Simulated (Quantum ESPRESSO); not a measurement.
# Ga2S2, 1 layer, stepped through the field along the normal, part 3 of 4

Aim: how the results for Ga2S2, 1 layer change with the field along the normal.

Quantum ESPRESSO 7.5; plane-wave DFT, PBE, GBRV ultrasoft pseudopotentials.

So far. Step 2 (Variable-cell relaxation of the reference):  The last row is no step: it is a fresh SCF in the final cell with a new plane-wave basis, -0 meV from the row before.

## 5. Bands along a path, 0 V/Å

Bands along a path place the edges.

m0.bands.in

```
&control
  prefix = 'm0.bands'
  outdir = './out'
  pseudo_dir = './pseudo'
  calculation = 'bands'
  tefield = .true.
  dipfield = .true.
/
&system
  ibrav = 0
  nat = 4
  ntyp = 2
  ecutwfc = 40
  ecutrho = 200
  occupations = 'smearing'
  smearing = 'fd'
  degauss = 0.002
  edir = 3
  emaxpos = 0.97
  eopreg = 0.04
  eamp = 0.0
  nbnd = 31
/
&electrons
  conv_thr = 1e-07
  mixing_beta = 0.4
  electron_maxstep = 120
  mixing_mode = 'local-TF'
/
ATOMIC_SPECIES
  S   32.0600  s_pbe_v1.4.uspp.F.UPF
  Ga  69.7230  ga_pbe_v1.4.uspp.F.UPF
CELL_PARAMETERS angstrom
  3.58858156300000 0.00000000000000 0.00000000000000
  -1.79429078100000 3.10780279700000 0.00000000000000
  0.00000000000000 0.00000000000000 21.43875161000000
ATOMIC_POSITIONS crystal
  S   0.333333333300 0.666666666700 0.391748752300
  Ga  0.000000000000 0.000000000000 0.442827948500
  Ga  0.000000000000 0.000000000000 0.557172051500
  S   0.333333333300 0.666666666700 0.608251247700
K_POINTS crystal_b
4
  0.0000000000 0.0000000000 0.0000000000 10
  0.5000000000 0.0000000000 0.0000000000 10
  0.3333333333 0.3333333333 0.0000000000 10
  0.0000000000 0.0000000000 0.0000000000 1
```

Started as:

```sh
> cp -r out/m0.scf.save out/m0.bands.save
> cp out/m0.scf.xml out/m0.bands.xml
> OMP_NUM_THREADS=1 mpirun -n 4 pw.x -nk 4 -in m0.bands.in > m0.bands.out
```

Output:

```text
[banner, memory and clock lines left out]
Program PWSCF v.7.5 starts

          URL

     Presently no symmetry can be used with electric field

     Atomic positions and unit cell read from directory:
     ./out/m0.bands.save/

     G-vector sticks info

     bravais-lattice index     =            0
     lattice parameter (alat)  =       6.7814  a.u.
     unit-cell volume          =    1613.5126 (a.u.)^3
     number of atoms/cell      =            4
     number of atomic types    =            2
     number of electrons       =        50.00
     number of Kohn-Sham states=           31
     kinetic-energy cutoff     =      40.0000  Ry
     charge density cutoff     =     200.0000  Ry
     Exchange-correlation=  SLA  PW   PBX  PBC
                           (   1   4   3   4   0   0   0)

     celldm(1)=   6.781436  celldm(2)=   0.000000  celldm(3)=   0.000000
     celldm(4)=   0.000000  celldm(5)=   0.000000  celldm(6)=   0.000000

     crystal axes: (cart. coord. in units of alat)
               a(1) = (   1.000000   0.000000   0.000000 )
               a(2) = (  -0.500000   0.866025   0.000000 )
               a(3) = (   0.000000   0.000000   5.974158 )

     reciprocal axes: (cart. coord. in units 2 pi/alat)
               b(1) = (  1.000000  0.577350 -0.000000 )
               b(2) = (  0.000000  1.154701  0.000000 )
               b(3) = (  0.000000 -0.000000  0.167388 )

     PseudoPot. # 1 for S  read from file:
     ./pseudo/s_pbe_v1.4.uspp.F.UPF
     Pseudo is Ultrasoft + core correction, Zval =  6.0
     Generated by new atomic code, or converted to UPF format
     Using radial grid of  907 points,  6 beta functions with:
                l(1) =   0
                l(2) =   0
                l(3) =   1
                l(4) =   1
                l(5) =   2
                l(6) =   2
     Q(r) pseudized with  8 coefficients,  rinner =    1.300   1.300   1.300
                                                       1.300   1.300

     PseudoPot. # 2 for Ga read from file:
     ./pseudo/ga_pbe_v1.4.uspp.F.UPF
     Pseudo is Ultrasoft + core correction, Zval = 19.0
     Generated by new atomic code, or converted to UPF format
     Using radial grid of  871 points,  6 beta functions with:
                l(1) =   0
                l(2) =   0
                l(3) =   1
                l(4) =   1
                l(5) =   2
                l(6) =   2
     Q(r) pseudized with  8 coefficients,  rinner =    1.250   1.250   1.250
                                                       1.250   1.250

     atomic species   valence    mass     pseudopotential
     S                 6.00    32.06000     S ( 1.00)
     Ga               19.00    69.72300     Ga( 1.00)

     No symmetry found

   Cartesian axes

     site n.     atom                  positions (alat units)
         1        S      tau(   1) = (   0.0000000   0.5773503   2.3403688  )
         2        Ga     tau(   2) = (   0.0000000   0.0000000   2.6455239  )
         3        Ga     tau(   3) = (   0.0000000   0.0000000   3.3286336  )
         4        S      tau(   4) = (   0.0000000   0.5773503   3.6337888  )

     number of k points=    31  Fermi-Dirac smearing, width (Ry)=  0.0020
                       cart. coord. in units 2pi/alat
        k(    1) = (   0.0000000   0.0000000   0.0000000), wk =   0.0645161
        k(    2) = (   0.0500000   0.0288675   0.0000000), wk =   0.0645161
        k(    3) = (   0.1000000   0.0577350   0.0000000), wk =   0.0645161
        k(    4) = (   0.1500000   0.0866025   0.0000000), wk =   0.0645161
        k(    5) = (   0.2000000   0.1154701   0.0000000), wk =   0.0645161
        k(    6) = (   0.2500000   0.1443376   0.0000000), wk =   0.0645161
        k(    7) = (   0.3000000   0.1732051   0.0000000), wk =   0.0645161
        k(    8) = (   0.3500000   0.2020726   0.0000000), wk =   0.0645161
        k(    9) = (   0.4000000   0.2309401   0.0000000), wk =   0.0645161
        k(   10) = (   0.4500000   0.2598076   0.0000000), wk =   0.0645161
        k(   11) = (   0.5000000   0.2886751   0.0000000), wk =   0.0645161
        k(   12) = (   0.4833333   0.3175426   0.0000000), wk =   0.0645161
        k(   13) = (   0.4666667   0.3464102   0.0000000), wk =   0.0645161
        k(   14) = (   0.4500000   0.3752777   0.0000000), wk =   0.0645161
        k(   15) = (   0.4333333   0.4041452   0.0000000), wk =   0.0645161
        k(   16) = (   0.4166667   0.4330127   0.0000000), wk =   0.0645161
        k(   17) = (   0.4000000   0.4618802   0.0000000), wk =   0.0645161
        k(   18) = (   0.3833333   0.4907477   0.0000000), wk =   0.0645161
        k(   19) = (   0.3666667   0.5196152   0.0000000), wk =   0.0645161
        k(   20) = (   0.3500000   0.5484828   0.0000000), wk =   0.0645161
        k(   21) = (   0.3333333   0.5773503   0.0000000), wk =   0.0645161
        k(   22) = (   0.3000000   0.5196152   0.0000000), wk =   0.0645161
        k(   23) = (   0.2666667   0.4618802   0.0000000), wk =   0.0645161
        k(   24) = (   0.2333333   0.4041452   0.0000000), wk =   0.0645161
        k(   25) = (   0.2000000   0.3464102   0.0000000), wk =   0.0645161
        k(   26) = (   0.1666667   0.2886751   0.0000000), wk =   0.0645161
        k(   27) = (   0.1333333   0.2309401   0.0000000), wk =   0.0645161
        k(   28) = (   0.1000000   0.1732051   0.0000000), wk =   0.0645161
        k(   29) = (   0.0666667   0.1154701   0.0000000), wk =   0.0645161
        k(   30) = (   0.0333333   0.0577350   0.0000000), wk =   0.0645161
        k(   31) = (   0.0000000   0.0000000   0.0000000), wk =   0.0645161

     Dense  grid:    77103 G-vectors     FFT dimensions: (  32,  32, 192)

     Smooth grid:    55201 G-vectors     FFT dimensions: (  27,  27, 180)

     The potential is recalculated from file :
     ./out/m0.bands.save/charge-density

     negative rho (up, down):  3.798E-04 0.000E+00

     Adding external electric field

     Computed dipole along edir(3) :
        Dipole                0.0000 Ry au,          0.0000 Debye
        Dipole field          0.0000 Ry au,

        Potential amp.       -0.0000 Ry
        Total length         38.8928 bohr

     Starting wfcs are   32 randomized atomic wfcs

     Band Structure Calculation
     Davidson diagonalization with overlap

     ethr =  2.00E-10,  avg # of iterations = 53.5

     End of band structure calculation

          k = 0.0000 0.0000 0.0000 (  6873 PWs)   bands (ev):

   -95.3199 -95.3199 -95.3185 -95.3185 -95.2819 -95.2676 -15.9442 -15.8039
   -15.8039 -15.7444 -15.7444 -15.7212 -15.7212 -15.6719 -15.5725 -15.5725
   -15.0955 -14.7781  -7.7665  -5.0582  -2.5588  -2.5588  -2.4630  -2.4630
[...]
-15.8684 -15.7917 -15.7491 -15.6854 -15.6758 -15.6317 -15.5783 -15.4616
   -13.6052 -13.4504  -8.2022  -7.3060  -5.0453  -3.7558  -3.7109  -3.5478
    -2.5774   0.8543   1.2170   3.0981   3.2594   4.2468   5.9067

          k = 0.4500 0.2598 0.0000 (  6914 PWs)   bands (ev):

   -95.3204 -95.3201 -95.3192 -95.3188 -95.2818 -95.2674 -16.0855 -16.0103
   -15.8674 -15.7917 -15.7512 -15.6808 -15.6710 -15.6332 -15.5786 -15.4558
   -13.4423 -13.3064  -8.4278  -7.5882  -4.8726  -3.8302  -3.6171  -3.6165
    -2.8409   0.8051   1.0849   2.9381   3.1438   4.2200   6.0525

          k = 0.5000 0.2887 0.0000 (  6898 PWs)   bands (ev):

   -95.3204 -95.3201 -95.3192 -95.3188 -95.2818 -95.2673 -16.0888 -16.0136
   -15.8670 -15.7918 -15.7519 -15.6792 -15.6694 -15.6337 -15.5787 -15.4538
   -13.3827 -13.2542  -8.5121  -7.6873  -4.7908  -3.8554  -3.6398  -3.5827
    -2.9522   0.7916   1.0379   2.8820   3.1054   4.2098   6.0997

          k = 0.4833 0.3175 0.0000 (  6900 PWs)   bands (ev):

   -95.3203 -95.3201 -95.3191 -95.3188 -95.2818 -95.2674 -16.0886 -16.0136
   -15.8669 -15.7924 -15.7513 -15.6796 -15.6700 -15.6332 -15.5791 -15.4538
   -13.3774 -13.2494  -8.5068  -7.6811  -4.7951  -3.8969  -3.7304  -3.5422
    -2.9500   0.8353   1.0867   2.9167   3.1308   4.1450   6.1330

          k = 0.4667 0.3464 0.0000 (  6902 PWs)   bands (ev):

   -95.3203 -95.3201 -95.3192 -95.3188 -95.2818 -95.2674 -16.0879 -16.0136
   -15.8667 -15.7943 -15.7497 -15.6806 -15.6716 -15.6317 -15.5801 -15.4536
   -13.3617 -13.2353  -8.4910  -7.6632  -4.8149  -4.0031  -3.9068  -3.5055
    -2.9447   0.9488   1.2184   3.0232   3.2096   3.9830   6.2148

          k = 0.4500 0.3753 0.0000 (  6906 PWs)   bands (ev):

   -95.3203 -95.3200 -95.3192 -95.3189 -95.2818 -95.2674 -16.0870 -16.0138
   -15.8665 -15.7970 -15.7472 -15.6821 -15.6742 -15.6293 -15.5816 -15.4534
   -13.3367 -13.2127  -8.4662  -7.6345  -4.8725  -4.1400  -4.1243  -3.4758
    -2.9398   1.0869   1.3968   3.2058   3.3406   3.7991   6.1511

          k = 0.4333 0.4041 0.0000 (  6902 PWs)   bands (ev):

   -95.3203 -95.3201 -95.3192 -95.3188 -95.2819 -95.2674 -16.0859 -16.0140
   -15.8661 -15.8002 -15.7440 -15.6837 -15.6776 -15.6264 -15.5837 -15.4531
   -13.3038 -13.1831  -8.4343  -7.5971  -4.9960  -4.4064  -4.2019  -3.4469
    -2.9388   1.1959   1.5831   3.4296   3.4592   3.7555   5.8698

          k = 0.4167 0.4330 0.0000 (  6910 PWs)   bands (ev):

   -95.3203 -95.3200 -95.3192 -95.3188 -95.2819 -95.2675 -16.0848 -16.0144
   -15.8658 -15.8036 -15.7403 -15.6852 -15.6814 -15.6230 -15.5863 -15.4527
   -13.2652 -13.1486  -8.3986  -7.5542  -5.1813  -4.6808  -4.2129  -3.4171
    -2.9453   1.2390   1.7513   3.3511   3.7500   4.0139   5.6521

          k = 0.4000 0.4619 0.0000 (  6903 PWs)   bands (ev):

   -95.3203 -95.3200 -95.3192 -95.3189 -95.2819 -95.2674 -16.0840 -16.0150
   -15.8654 -15.8067 -15.7364 -15.6864 -15.6855 -15.6195 -15.5892 -15.4523
   -13.2241 -13.1118  -8.3631  -7.5104  -5.3900  -4.9402  -4.1744  -3.3870
    -2.9629   1.2134   1.8908   3.2749   3.9981   4.3962   5.5784

          k = 0.3833 0.4907 0.0000 (  6915 PWs)   bands (ev):

   -95.3202 -95.3200 -95.3192 -95.3190 -95.2820 -95.2674 -16.0835 -16.0157
   -15.8650 -15.8094 -15.7326 -15.6895 -15.6873 -15.6160 -15.5923 -15.4518
   -13.1839 -13.0760  -8.3327  -7.4711  -5.5843  -5.1643  -4.1083  -3.3587
    -2.9939   1.1451   1.9993   3.2385   4.1093   4.8151   5.7290

          k = 0.3667 0.5196 0.0000 (  6903 PWs)   bands (ev):

   -95.3202 -95.3200 -95.3192 -95.3189 -95.2819 -95.2674 -16.0833 -16.0164
   -15.8647 -15.8114 -15.7292 -15.6929 -15.6877 -15.6127 -15.5953 -15.4514
   -13.1490 -13.0451  -8.3117  -7.4424  -5.7381  -5.3357  -4.0323  -3.3347
    -3.0365   1.0683   2.0757   3.2309   4.0983   5.2035   6.0593

          k = 0.3500 0.5485 0.0000 (  6911 PWs)   bands (ev):

   -95.3202 -95.3201 -95.3192 -95.3190 -95.2819 -95.2674 -16.0833 -16.0170
   -15.8645 -15.8126 -15.7270 -15.6952 -15.6879 -15.6099 -15.5979 -15.4510
   -13.1244 -13.0234  -8.3017  -7.4277  -5.8351  -5.4414  -3.9662  -3.3180
    -3.0802   1.0110   2.1191   3.2359   4.0551   5.4788   6.3988

          k = 0.3333 0.5774 0.0000 (  6903 PWs)   bands (ev):

   -95.3201 -95.3201 -95.3191 -95.3191 -95.2819 -95.2674 -16.0834 -16.0173
   -15.8644 -15.8130 -15.7262 -15.6960 -15.6880 -15.6087 -15.5991 -15.4509
   -13.1151 -13.0152  -8.2999  -7.4246  -5.8677  -5.4763  -3.9373  -3.3118
    -3.1016   0.9900   2.1319   3.2400   4.0357   5.5720   6.5304

          k = 0.3000 0.5196 0.0000 (  6903 PWs)   bands (ev):

   -95.3201 -95.3201 -95.3191 -95.3190 -95.2820 -95.2674 -16.0825 -16.0158
   -15.8648 -15.8116 -15.7285 -15.6939 -15.6882 -15.6121 -15.5957 -15.4517
   -13.1604 -13.0548  -8.2865  -7.4109  -5.7480  -5.3541  -4.0750  -3.3415
    -2.9881   1.0759   2.1053   3.2099   4.1084   5.3534   6.3359

          k = 0.2667 0.4619 0.0000 (  6875 PWs)   bands (ev):

   -95.3202 -95.3199 -95.3190 -95.3188 -95.2819 -95.2674 -16.0783 -16.0100
   -15.8661 -15.8080 -15.7324 -15.6911 -15.6895 -15.6169 -15.5907 -15.4549
   -13.3062 -13.1830  -8.1964  -7.3014  -5.4356  -5.0482  -4.3923  -3.4361
    -2.7158   1.3035   2.0906   3.1197   4.2473   5.0140   6.0649

          k = 0.2333 0.4041 0.0000 (  6889 PWs)   bands (ev):

   -95.3203 -95.3199 -95.3191 -95.3188 -95.2819 -95.2674 -16.0685 -15.9984
   -15.8680 -15.8036 -15.7352 -15.6931 -15.6908 -15.6204 -15.5862 -15.4615
   -13.5428 -13.3930  -8.0036  -7.0375  -5.0001  -4.7216  -4.6368  -3.5876
    -2.4044   1.5899   2.1346   3.0410   4.3461   4.7263   5.4577

          k = 0.2000 0.3464 0.0000 (  6879 PWs)   bands (ev):

   -95.3202 -95.3199 -95.3190 -95.3187 -95.2819 -95.2674 -16.0521 -15.9795
   -15.8702 -15.7995 -15.7360 -15.6992 -15.6938 -15.6222 -15.5824 -15.4724
   -13.8359 -13.6566  -7.7596  -6.6212  -4.9384  -4.4968  -4.1758  -3.7661
    -2.1231   1.8305   2.2119   3.0899   4.4089   4.4992   4.9128

          k = 0.1667 0.2887 0.0000 (  6895 PWs)   bands (ev):

   -95.3201 -95.3199 -95.3191 -95.3187 -95.2819 -95.2676 -16.0291 -15.9526
   -15.8715 -15.7968 -15.7347 -15.7077 -15.6995 -15.6223 -15.5792 -15.4877
   -14.1467 -13.9388  -7.5724  -6.0956  -4.9223  -3.9779  -3.9278  -3.7069
    -1.9148   2.0036   2.2554   3.2594   4.3121   4.3240   4.7036

          k = 0.1333 0.2309 0.0000 (  6885 PWs)   bands (ev):

   -95.3200 -95.3199 -95.3191 -95.3186 -95.2819 -95.2675 -16.0014 -15.9174
   -15.8699 -15.7961 -15.7319 -15.7176 -15.7063 -15.6219 -15.5767 -15.5073
   -14.4435 -14.2089  -7.5223  -5.5531  -4.6090  -3.9815  -3.4921  -3.2793
    -1.7969   2.1840   2.2071   3.3273   4.1080   4.1980   4.8437

          k = 0.1000 0.1732 0.0000 (  6881 PWs)   bands (ev):

   -95.3200 -95.3199 -95.3188 -95.3187 -95.2819 -95.2675 -15.9742 -15.8743
   -15.8611 -15.7976 -15.7283 -15.7276 -15.7126 -15.6230 -15.5748 -15.5302
   -14.7034 -14.4433  -7.5803  -5.1763  -4.0595  -3.7736  -3.0857  -2.9243
    -1.7589   1.9329   2.4979   3.1441   4.0770   4.1194   4.5397

          k = 0.0667 0.1155 0.0000 (  6865 PWs)   bands (ev):

   -95.3199 -95.3199 -95.3186 -95.3186 -95.2819 -95.2675 -15.9552 -15.8411
   -15.8249 -15.8003 -15.7364 -15.7247 -15.7174 -15.6307 -15.5735 -15.5530
   -14.9098 -14.6244  -7.6705  -5.0582  -3.4083  -3.2624  -2.7903  -2.6664
    -1.7756   1.5199   2.5569   3.0878   3.9234   4.1423   4.2700

          k = 0.0333 0.0577 0.0000 (  6865 PWs)   bands (ev):

   -95.3199 -95.3198 -95.3186 -95.3185 -95.2820 -95.2676 -15.9464 -15.8160
   -15.8029 -15.7743 -15.7423 -15.7222 -15.7202 -15.6518 -15.5727 -15.5680
   -15.0466 -14.7389  -7.7408  -5.0523  -2.8238  -2.7131  -2.6159  -2.5133
    -1.8261   1.0756   2.1442   3.4583   3.7286   4.1100   4.1148

          k = 0.0000 0.0000 0.0000 (  6873 PWs)   bands (ev):

   -95.3199 -95.3199 -95.3185 -95.3185 -95.2819 -95.2676 -15.9442 -15.8039
   -15.8039 -15.7444 -15.7444 -15.7212 -15.7212 -15.6719 -15.5725 -15.5725
   -15.0955 -14.7781  -7.7665  -5.0582  -2.5588  -2.5588  -2.4630  -2.4630
    -1.8689   0.8634   1.9339   3.6589   3.6589   4.0492   4.0767

     XML data file, pseudopotentials, collected wavefunctions

                                        0.00s GPU  (     558 calls)
```

Run time: 37 s. Hardware: 4 MPI ranks of Arm Neoverse V1, shared host; peak memory 0.37 GiB; 2.5 min of CPU time.

This step gave:

```
valence top, on the run's zero       : -1.759 eV
conduction bottom, on the run's zero : 0.7916 eV
gap by band count                    : 2.550 eV
```

Band numbers count within the set of bands kept for display. Electronic bands along the path, in eV, zero at the highest filled level of the SCF mesh; v1 is the highest filled band, c1 the lowest empty one:

| point | v4 | v3 | v2 | v1 | c1 | c2 | c3 | c4 |
| --- | --- | --- | --- | --- | --- | --- | --- | --- |
| Γ | -0.80 | -0.70 | -0.70 | -0.11 | 2.63 | 3.70 | 5.42 | 5.42 |
| M | -2.09 | -1.88 | -1.82 | -1.19 | 2.55 | 2.80 | 4.64 | 4.87 |
| K | -3.71 | -2.18 | -1.55 | -1.34 | 2.75 | 3.89 | 5.00 | 5.80 |
| Γ | -0.80 | -0.70 | -0.70 | -0.11 | 2.63 | 3.70 | 5.42 | 5.42 |

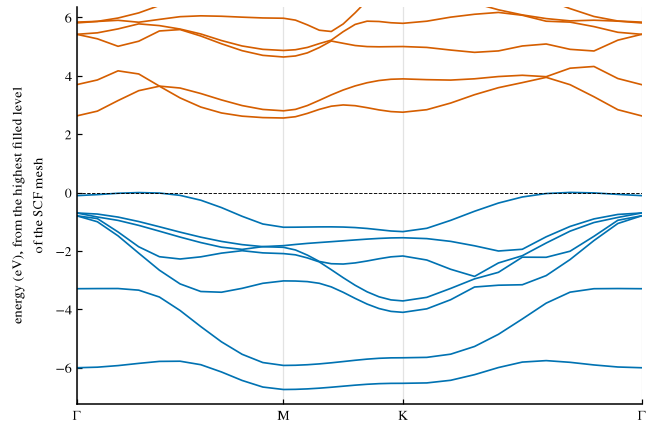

Electronic bands along the path; lines of filled and empty bands in two colours.

Along this path the valence top lies between K and Γ and the conduction bottom at M.

## 6. Self-consistent run, 0.05 V/Å

m1.scf.in

```
&control
  prefix = 'm1.scf'
  outdir = './out'
  pseudo_dir = './pseudo'
  calculation = 'scf'
  tprnfor = .true.
  tefield = .true.
  dipfield = .true.
/
&system
  ibrav = 0
  nat = 4
  ntyp = 2
  ecutwfc = 40
  ecutrho = 200
  occupations = 'smearing'
  smearing = 'fd'
  degauss = 0.002
  edir = 3
  emaxpos = 0.97
  eopreg = 0.04
  eamp = 0.00097235
  nbnd = 31
/
&electrons
  conv_thr = 1e-09
  mixing_beta = 0.4
  electron_maxstep = 120
  mixing_mode = 'plain'
  startingpot = 'file'
/
ATOMIC_SPECIES
  S   32.0600  s_pbe_v1.4.uspp.F.UPF
  Ga  69.7230  ga_pbe_v1.4.uspp.F.UPF
CELL_PARAMETERS angstrom
  3.58858156300000 0.00000000000000 0.00000000000000
  -1.79429078100000 3.10780279700000 0.00000000000000
  0.00000000000000 0.00000000000000 21.43875161000000
ATOMIC_POSITIONS crystal
  S   0.333333333300 0.666666666700 0.391748752300
  Ga  0.000000000000 0.000000000000 0.442827948500
  Ga  0.000000000000 0.000000000000 0.557172051500
  S   0.333333333300 0.666666666700 0.608251247700
K_POINTS automatic
  12 12 1 0 0 0
```

Started as:

```sh
> cp -r out/m0.scf.save out/m1.scf.save
> OMP_NUM_THREADS=1 mpirun -n 4 pw.x -nk 4 -in m1.scf.in > m1.scf.out
```

Output:

```text
[banner, memory and clock lines left out]
Program PWSCF v.7.5 starts
[...]
number of electrons       =        50.00
     number of Kohn-Sham states=           31
     kinetic-energy cutoff     =      40.0000  Ry
     charge density cutoff     =     200.0000  Ry
[...]
number of k points=    74  Fermi-Dirac smearing, width (Ry)=  0.0020
[...]
Dense  grid:    77103 G-vectors     FFT dimensions: (  32,  32, 192)
[...]
The initial density is read from file :
[...]
negative rho (up, down):  3.798E-04 0.000E+00
[...]
Starting wfcs are   32 randomized atomic wfcs
[...]
negative rho (up, down):  3.797E-04 0.000E+00
[...]
estimated scf accuracy    <       0.00181350 Ry
[...]
negative rho (up, down):  3.797E-04 0.000E+00
[...]
estimated scf accuracy    <       0.00905680 Ry
[...]
negative rho (up, down):  3.798E-04 0.000E+00
[...]
estimated scf accuracy    <       0.00000138 Ry
[...]
negative rho (up, down):  3.797E-04 0.000E+00
[...]
estimated scf accuracy    <       0.00000029 Ry
[...]
negative rho (up, down):  3.797E-04 0.000E+00
[...]
estimated scf accuracy    <       0.00000003 Ry
[...]
negative rho (up, down):  3.797E-04 0.000E+00
[...]
estimated scf accuracy    <          5.0E-09 Ry
[...]
negative rho (up, down):  3.797E-04 0.000E+00
[...]
estimated scf accuracy    <          1.0E-09 Ry
[...]
negative rho (up, down):  3.797E-04 0.000E+00
[...]
Computed dipole along edir(3) :
        Dipole                0.0368 Ry au,          0.0936 Debye
        Dipole field          0.0003 Ry au,
        E field amplitude [Ha a.u.]:  9.7235E-04
        Potential amp.        0.0533 Ry
        Total length         38.8928 bohr
[...]
the Fermi energy is    -0.3911 ev
!    total energy              =    -879.06998908 Ry
     estimated scf accuracy    <          9.6E-11 Ry
     smearing contrib. (-TS)   =       0.00000000 Ry
     internal energy E=F+TS    =    -879.06998908 Ry
[...]
one-electron contribution =   -3667.12128603 Ry
     hartree contribution      =    1835.29744386 Ry
     xc contribution           =    -113.99256022 Ry
     ewald contribution        =    1066.74647435 Ry
     electric field correction =      -0.00006105 Ry
     convergence has been achieved in   8 iterations
     negative rho (up, down):  3.797E-04 0.000E+00
[...]
Total force =     0.005209     Total SCF correction =     0.000035
[...]
```

Elapsed: 98 s, on 4 MPI ranks; peak memory 0.79 GiB; 6.5 min of CPU time.

This step gave:

* free energy: -11960.3565 eV
* Fermi energy: -0.3911 eV
* dipole along the normal: 0.01949 e·Å
* valence top, on the run's zero: -1.754 eV
* conduction bottom, on the run's zero: 0.7991 eV
* gap by band count: 2.553 eV

(Continued in part 4 of 4.)

[Logs are printed without paths, hosts, clocks, repeated set-up lines and the standing remarks that a program may print on its own settings, such as how far it seeks lower states.]

[Hosts, paths, dates, database ids (printed as entryN), source tags and the programs' standing remarks are cut or masked in the printed files.]

[Maps of the electrostatic potential energy from the unnamed code leave out the sawtooth potential of an applied field or a dipole correction, so their vacuum need not be flat; planar profiles and work functions include it.]
